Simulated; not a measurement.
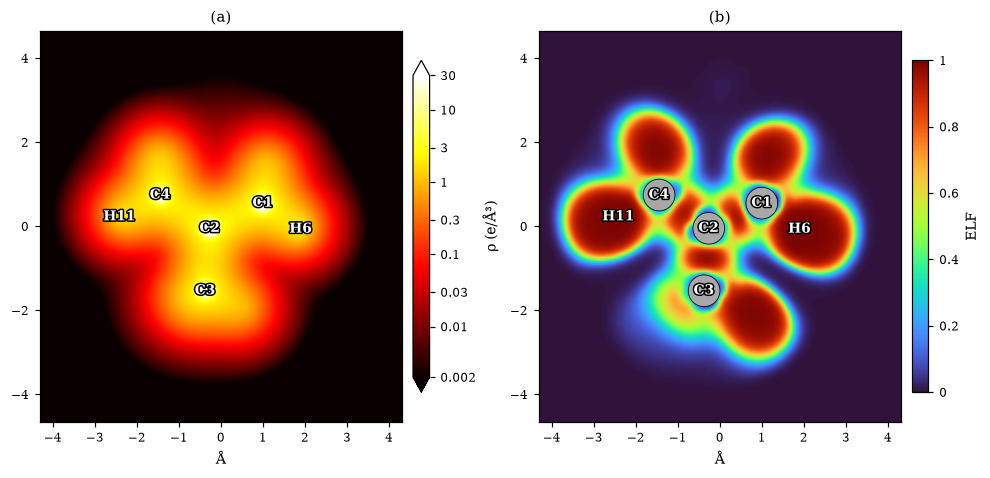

C4H9Al. (a) electron density; (b) electron localisation function on the plane of atoms C2, C1 and H6. Grey discs cover the atomic cores in the ELF map.

Geometry: PBE0-D3(BJ)/def2-SVP.

The calculation used isolated molecule in a Gaussian basis; Kohn-Sham density functional theory, functional PBE0.

```xyz
14

C     1.0556   -0.5420    0.4450
C     0.8660   -1.9048    0.6866
C     0.0017   -2.3369    1.8356
C     1.1954   -2.8756   -0.3144
Al   -0.1030   -1.4964   -1.2195
H     0.6831    0.1983    1.1556
H     1.8480   -0.2121   -0.2359
H    -0.5329   -1.4944    2.2934
H    -0.7267   -3.1009    1.5276
H     0.6540   -2.7922    2.5984
H     0.9716   -3.9247   -0.1064
H     2.1023   -2.7056   -0.9077
H    -1.6556   -1.6585   -0.9314
H     0.5575   -0.8836   -2.5239
```

### What do the fields say about this system?

- Atoms in the plane: C and H.
- C–C (1.40 Å): ρ at the midpoint is about 2 e/Å³; the ELF peaks at about 0.95 between the atoms: a covalent bond.
- C–H (1.09 Å): the density is about 1.9 e/Å³ at the midpoint; the ELF climbs to about 1 towards the hydrogen, as it does in any bond to H: an ordinary covalent bond to hydrogen.
- C–C (1.50 Å): ρ at the midpoint is about 1.7 e/Å³; the ELF peaks at about 0.95 between the atoms: a covalent bond.

Cost: the run behind this (14 atoms in its input) took 6.3 s of wall time on 2 threads of Intel Xeon Platinum 8488C (Sapphire Rapids). Launch command: `dft run input.yaml --threads 2 --pin off --max-ram 4350MiB --events-out events.jsonl --progress --plain --runs-dir runs`. The host was shared with other jobs. The program was a development build.
